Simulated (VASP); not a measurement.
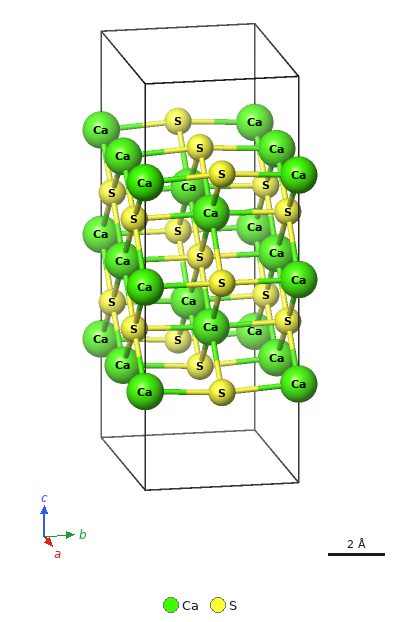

*The input geometry (ball-and-stick view of the 2 × 1 repeat of the cell, with the vacuum cut short, seen slightly off an axis).*

Workfunction calculation of CaS (part 1 of 2)

CaS (slab, 10 atoms in the cell), computed with Kohn-Sham DFT of a periodic cell, PBE, VASP PAW PBE potentials, recommended, no spin polarisation (VASP 6.6.1).

## INCAR
```
  ALGO = Normal
  DIPOL = 0.5 0.5 0.500
  EDIFF = 1E-6
  ENCUT = 230
  GGA = PE
  IDIPOL = 3
  ISIF = 2
  ISMEAR = 0
  KPAR = 4
  LASPH = T
  LCHARG = T
  LDIPOL = T
  LREAL = F
  LVACPOTAV = T
  LVHAR = T
  LWAVE = F
  NELM = 60
  PREC = Accurate
  SIGMA = 0.03
```

## KPOINTS
```
k-points
0
Gamma
  7 5 1
```

## POSCAR
```
CaS                                     
1.0
    4.0038648600      0.0000000000      0.0000000000
    0.0000000000      5.6623200000      0.0000000000
    0.0000000000      0.0000000000     22.0077231000
  Ca              S             
     5     5
Direct
     0.0000000000000000    0.0000000000000000    0.3230575884194778
     0.5000000000000000    0.5000000000000000    0.4037251359038795
     0.0000000000000000    1.0000000000000000    0.5000022799999968
     0.5000000000000000    0.5000000000000000    0.5962748640961207
     0.0000000000000000    0.0000000000000000    0.6769424115805222
     0.0000000000000000    0.5000000000000000    0.3149002516703591
     0.5000000000000000    0.0000000000000000    0.4071372149115205
     0.0000000000000000    0.5000000000000000    0.5000022799999968
     0.5000000000000000    1.0000000000000000    0.5928627850884793
     0.0000000000000000    0.5000000000000000    0.6850997483296410
```

Command:
```bash
cat potpaw_PBE.64/Ca_sv/POTCAR potpaw_PBE.64/S/POTCAR > POTCAR
mpirun -np 4 vasp_std > vasp.out
```

## OSZICAR
```
N       E                     dE             d eps       ncg     rms          rms(c)
DAV:   1     0.449926968569E+03    0.44993E+03   -0.27893E+04  1536   0.793E+02
DAV:   2    -0.592175338514E+00   -0.45052E+03   -0.43792E+03  1384   0.271E+02
DAV:   3    -0.477487296583E+02   -0.47157E+02   -0.46852E+02  1560   0.680E+01
DAV:   4    -0.521693649566E+02   -0.44206E+01   -0.44149E+01  2056   0.214E+01
DAV:   5    -0.525006311748E+02   -0.33127E+00   -0.33123E+00  1816   0.420E+00    0.135E+01
DAV:   6    -0.498132666382E+02    0.26874E+01   -0.57398E+00  1344   0.741E+00    0.968E+00
DAV:   7    -0.493511686443E+02    0.46210E+00   -0.25648E+00  1520   0.468E+00    0.402E+00
DAV:   8    -0.493127909660E+02    0.38378E-01   -0.47753E-01  1456   0.238E+00    0.103E+00
DAV:   9    -0.493066890989E+02    0.61019E-02   -0.70979E-02  1704   0.769E-01    0.555E-01
DAV:  10    -0.493105727774E+02   -0.38837E-02   -0.24694E-02  1400   0.503E-01    0.239E-01
DAV:  11    -0.493105631883E+02    0.95891E-05   -0.72650E-03  1520   0.226E-01    0.181E-01
DAV:  12    -0.493112698560E+02   -0.70667E-03   -0.92600E-04  1704   0.866E-02    0.113E-01
DAV:  13    -0.493122410874E+02   -0.97123E-03   -0.42978E-03  1296   0.154E-01    0.471E-02
DAV:  14    -0.493124475198E+02   -0.20643E-03   -0.62540E-04  1592   0.546E-02    0.309E-02
DAV:  15    -0.493127807705E+02   -0.33325E-03   -0.15273E-04  1264   0.465E-02    0.255E-02
DAV:  16    -0.493128030914E+02   -0.22321E-04   -0.17941E-04  1272   0.249E-02    0.184E-02
DAV:  17    -0.493131389901E+02   -0.33590E-03   -0.65609E-05  1376   0.199E-02    0.894E-03
DAV:  18    -0.493134736647E+02   -0.33467E-03   -0.26698E-05  1048   0.118E-02    0.785E-03
DAV:  19    -0.493138229667E+02   -0.34930E-03   -0.50710E-05   984   0.117E-02    0.406E-03
DAV:  20    -0.493138980292E+02   -0.75063E-04   -0.80860E-06  1096   0.489E-03    0.416E-03
DAV:  21    -0.493139304450E+02   -0.32416E-04   -0.50215E-06   904   0.425E-03    0.182E-03
DAV:  22    -0.493139316001E+02   -0.11551E-05   -0.23275E-07   872   0.131E-03    0.943E-04
DAV:  23    -0.493139328919E+02   -0.12918E-05   -0.13880E-07   832   0.969E-04    0.366E-04
DAV:  24    -0.493139334644E+02   -0.57255E-06   -0.70165E-08   824   0.698E-04
   1 F= -.49313933E+02 E0= -.49313933E+02  d E =-.119303E-16
```

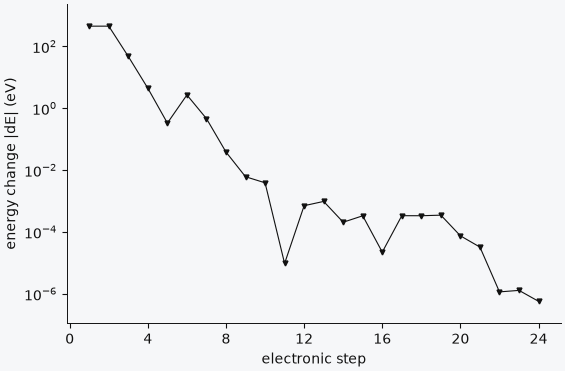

*Convergence of the self-consistent field: energy change |dE| against the electronic step.*

It takes 24 electronic steps. The density is held fixed in the first few steps, and dE rises again when its update begins.

## Parts of OUTCAR
```
EDIFF = 1E-6
   ENCUT = 230
   GGA = PE
   ISIF = 2
   ISMEAR = 0
   LASPH = T
   LREAL = F
   NELM = 60
   PREC = Accurate

 ion  position               nearest neighbor table
   1  0.000  0.000  0.323-   7 2.73   7 2.73   6 2.84   6 2.84
   2  0.500  0.500  0.404-   6 2.80   6 2.80   7 2.83   7 2.83   8 2.91   8 2.91
   3  0.000  0.000  0.500-   8 2.83   8 2.83   9 2.86   9 2.86   7 2.86   7 2.86
   4  0.500  0.500  0.596-  10 2.80  10 2.80   9 2.83   9 2.83   8 2.91   8 2.91
   5  0.000  0.000  0.677-   9 2.73   9 2.73  10 2.84  10 2.84
   6  0.000  0.500  0.315-   2 2.80   2 2.80   1 2.84   1 2.84
   7  0.500  0.000  0.407-   1 2.73   1 2.73   2 2.83   2 2.83   3 2.86   3 2.86
   8  0.000  0.500  0.500-   3 2.83   3 2.83   4 2.91   4 2.91   2 2.91   2 2.91
   9  0.500  0.000  0.593-   5 2.73   5 2.73   4 2.83   4 2.83   3 2.86   3 2.86
  10  0.000  0.500  0.685-   4 2.80   4 2.80   5 2.84   5 2.84

  LATTYP: Found a simple orthorhombic cell.
 ALAT       =     4.0038648600
 B/A-ratio  =     1.4142135656
 C/A-ratio  =     5.4966198584

  Lattice vectors:

 A1 = (   4.0038648600,   0.0000000000,   0.0000000000)
 A2 = (   0.0000000000,   5.6623200000,   0.0000000000)
 A3 = (   0.0000000000,   0.0000000000,  22.0077231000)

Analysis of symmetry for initial positions (statically):
=====================================================================
 Subroutine PRICEL returns:
 Original cell was already a primitive cell.

 Routine SETGRP: Setting up the symmetry group for a
 simple orthorhombic supercell.

 Subroutine GETGRP returns: Found  8 space group operations
 (whereof  8 operations were pure point group operations)
 out of a pool of  8 trial point group operations.

The static configuration has the point symmetry D_2h.

Analysis of symmetry for dynamics (positions and initial velocities):
=====================================================================
 Subroutine PRICEL returns:
 Original cell was already a primitive cell.

 Routine SETGRP: Setting up the symmetry group for a
 simple orthorhombic supercell.

 Subroutine GETGRP returns: Found  8 space group operations
 (whereof  8 operations were pure point group operations)
 out of a pool of  8 trial point group operations.

The dynamic configuration has the point symmetry D_2h.

 Subroutine INISYM returns: Found  8 space group operations
 (whereof  8 operations are pure point group operations),
 and found     1 'primitive' translations

----------------------------------------------------------------------------------------

                                     Primitive cell

  volume of cell :     498.9407

  direct lattice vectors                    reciprocal lattice vectors
     4.003864860  0.000000000  0.000000000     0.249758679  0.000000000  0.000000000
     0.000000000  5.662320000  0.000000000     0.000000000  0.176606055  0.000000000
     0.000000000  0.000000000 22.007723100     0.000000000  0.000000000  0.045438594

  length of vectors
     4.003864860  5.662320000 22.007723100     0.249758679  0.176606055  0.045438594

  position of ions in fractional coordinates (direct lattice)
     0.000000000  0.000000000  0.323057588
     0.500000000  0.500000000  0.403725136
     0.000000000  0.000000000  0.500002280
     0.500000000  0.500000000  0.596274864
     0.000000000  0.000000000  0.676942412
     0.000000000  0.500000000  0.314900252
     0.500000000  0.000000000  0.407137215
     0.000000000  0.500000000  0.500002280
     0.500000000  0.000000000  0.592862785
     0.000000000  0.500000000  0.685099748

  ion indices of the primitive-cell ions
   primitive index   ion index
                 1           1
                 2           2
                 3           3
                 4           4
                 5           5
                 6           6
                 7           7
                 8           8
                 9           9
                10          10

----------------------------------------------------------------------------------------

 KPOINTS: k-points

Automatic generation of k-mesh.
 Grid dimensions read from file:
 generate k-points for:    7    5    1

 Generating k-lattice:

  Cartesian coordinates                     Fractional coordinates (reciprocal lattice)
     0.035679811  0.000000000  0.000000000     0.142857143  0.000000000  0.000000000
     0.000000000  0.035321211  0.000000000     0.000000000  0.200000000  0.000000000
     0.000000000  0.000000000  0.045438594     0.000000000  0.000000000  1.000000000

  Length of vectors
     0.035679811  0.035321211  0.045438594

  Shift w.r.t. Gamma in fractional coordinates (k-lattice)
     0.000000000  0.000000000  0.000000000

 Subroutine IBZKPT returns following result:
 ===========================================

 Found     12 irreducible k-points:

 Following reciprocal coordinates:
            Coordinates               Weight
  0.000000  0.000000  0.000000      1.000000
  0.142857  0.000000  0.000000      2.000000
  0.285714  0.000000  0.000000      2.000000
  0.428571  0.000000  0.000000      2.000000
  0.000000  0.200000  0.000000      2.000000
  0.142857  0.200000  0.000000      4.000000
  0.285714  0.200000  0.000000      4.000000
  0.428571  0.200000  0.000000      4.000000
  0.000000  0.400000  0.000000      2.000000
  0.142857  0.400000  0.000000      4.000000
  0.285714  0.400000  0.000000      4.000000
  0.428571  0.400000  0.000000      4.000000
   k-points           NKPTS =     12   k-points in BZ     NKDIM =     12   number of bands    NBANDS=     48
   number of dos      NEDOS =    301   number of ions     NIONS =     10
   total plane-waves  NPLWV =  62720
   dimension x,y,z NGX =    20 NGY =   28 NGZ =  112
   dimension x,y,z NGXF=    40 NGYF=   56 NGZF=  224
   ions per type =               5   5
   NGX,Y,Z   is equivalent  to a cutoff of   8.30,  8.22,  8.46 a.u.
   NGXF,Y,Z  is equivalent  to a cutoff of  16.61, 16.44, 16.92 a.u.
 SYSTEM =  unknown system
   PREC   = accura    normal or accurate (medium, high low for compatibility)
   ISTART =      0    job   : 0-new  1-cont  2-samecut
   ICHARG =      2    charge: 1-file 2-atom 10-const
   ISPIN  =      1    spin polarized calculation?
   LNONCOLLINEAR =      F non collinear calculations
   LSORBIT =      F    spin-orbit coupling
   LASPH  =      T    aspherical Exc in radial PAW
   ENCUT  =  230.0 eV  16.90 Ry    4.11 a.u.   4.95  7.00 27.21*2*pi/ulx,y,z
   NELM   =     60;   NELMIN=  2; NELMDL= -5     # of ELM steps
   EDIFF  = 0.1E-05   stopping-criterion for ELM
   LREAL  =      F    real-space projection
   EDIFFG = 0.1E-04   stopping-criterion for IOM
   NSW    =      0    number of steps for IOM
   IBRION =     -1    ionic relax: 0-MD 1-quasi-New 2-CG
   NFREE  =      0    steps in history (QN), initial steepest desc. (CG)
   ISIF   =      2    stress and relaxation
   ISYM   =      2    0-nonsym 1-usesym 2-fastsym
   POTIM  = 0.5000    time-step for ionic-motion
   TEBEG  =    0.0;   TEEND  =   0.0 temperature during run
   PSTRESS=    0.0 pullay stress
   NELECT =      80.0000    total number of electrons
   NUPDOWN=      -1.0000    fix difference up-down
   EMIN   =  10.00;   EMAX   =-10.00  energy-range for DOS
   EFERMI =   0.00;   METHOD = LEGACY
   ISMEAR =     0;   SIGMA  =   0.03  broadening in eV -4-tet -1-fermi 0-gaus
   EFERMI_NEDOS =   21; number of points for ismear=-14 and -15
   IALGO  =     38    algorithm
   IMIX   =      4    mixing-type and parameters
     AMIX     =   0.40;   BMIX     =  1.00
     AMIX_MAG =   1.60;   BMIX_MAG =  1.00
  volume/ion in A,a.u.               =      49.89       336.70
  Fermi-wavevector in a.u.,A,eV,Ry     =   0.889382  1.680689 10.762222  0.791001
  Thomas-Fermi vector in A             =   2.010936
   LORBIT       =      0    0 simple, 1 ext, 2 COOP (PROOUT), +10 PAW based schemes
   GGA     = PE    functional components
   LHFCALC =     F    Hartree Fock is set to
   AEXX    =    0.0000 exact exchange contribution
   IVDW    =     0    specifies the selected vdW correction
   LEPSILON=     F    determine dielectric tensor
   LRPA    =     F    only Hartree local field effects (RPA)
 non-spin polarized calculation
 Gauss-broadening in eV      SIGMA  =   0.03
  energy-cutoff  :      230.00
  volume of cell :      498.94
 maximum number of plane-waves:      3996
 NGX is ok and might be reduce to    20
   NGX =  9   NGY = 15   NGZ = 55

 number of electron      80.0000081 magnetization

 dipolmoment           0.000000      0.000000     -0.000711 electrons x Angstroem

 Free energy of the ion-electron system (eV)
  ---------------------------------------------------
  ext. energy  EPLUGINS =         0.00000000
  ---------------------------------------------------
  free energy    TOTEN  =       -49.31393346 eV

  energy without entropy =      -49.31393346  energy(sigma->0) =      -49.31393346

 E-fermi :  -0.5783     XC(G=0):  -4.9549     alpha+bet : -5.0491

 val. band max:       -0.7462076323   @ k =   0.0000   0.0000   0.0000
 cond. band min:       1.2076250535   @ k =   0.0000   0.0000   0.0000
 fundamental gap:      1.9538326858
 Fermi energy:        -0.5782794995
```

The VASP run behind this took 84 s of wall time on 4 MPI ranks of Intel Xeon Platinum 8375C (Ice Lake). The host was shared with other jobs.
